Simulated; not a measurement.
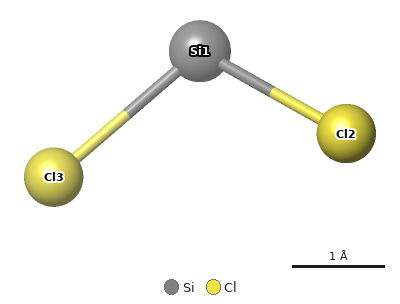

Starting structure of SiCl₂. Style: ball-and-stick. Shown at a tilt.

It is one of the separated reactants of a reaction.

Method: RKS PBE0-D4/def2-TZVP.

Input file:
```yaml
crystal:
  periodic: [false, false, false]
  atoms:
    - {symbol: Si, position_ang: [-0.134280, -1.797928, -0.178885]}
    - {symbol: Cl, position_ang: [1.971433, -1.549402, -0.525758]}
    - {symbol: Cl, position_ang: [-0.840575, -1.908183, -2.204016]}
basis:
  gaussian: {orbitals: def2-TZVP}
hamiltonian: {xc: pbe0, dispersion: d4}
relax: {f_tol: 0.005, max_steps: 200}
```

Command:
```bash
dft run in.yaml --threads 8 --pin off --events-out ev --progress --plain --max-ram 19148MiB
```

**Where does the relaxation end?**

The largest moves after the best rigid fit, 0.045 Å, are those of Cl2 and Cl3. Largest moves by element: Cl 0.045 Å, Si 0.042 Å. Near-neighbour distances that change, for instance: Si1–Cl2 2.149 → 2.077 Å. After 3 geometry steps the energy has fallen by 7.39 kJ/mol. Largest force component: 1.2 eV/Å at the start, 0.0043 eV/Å at the end.

History of the run:

```csv
step,"E − E(0), kJ/mol","largest force component, eV/Å"
0,0.00,1.1605
1,-6.90,0.3137
2,-7.39,0.0227
3,-7.39,0.0043
```

The structure at the end:

```xyz
3

Si   -0.1128   -1.7958   -0.2146
Cl    1.9265   -1.5548   -0.5281
Cl   -0.8171   -1.9049   -2.1659
```

Time and hardware: the PBE0-D4/def2-TZVP relaxation behind this (3 atoms in its input) took 1 s (wall time) on 8 threads of AMD EPYC 9R45. The host was shared, so the time is rough. The program was a development build.
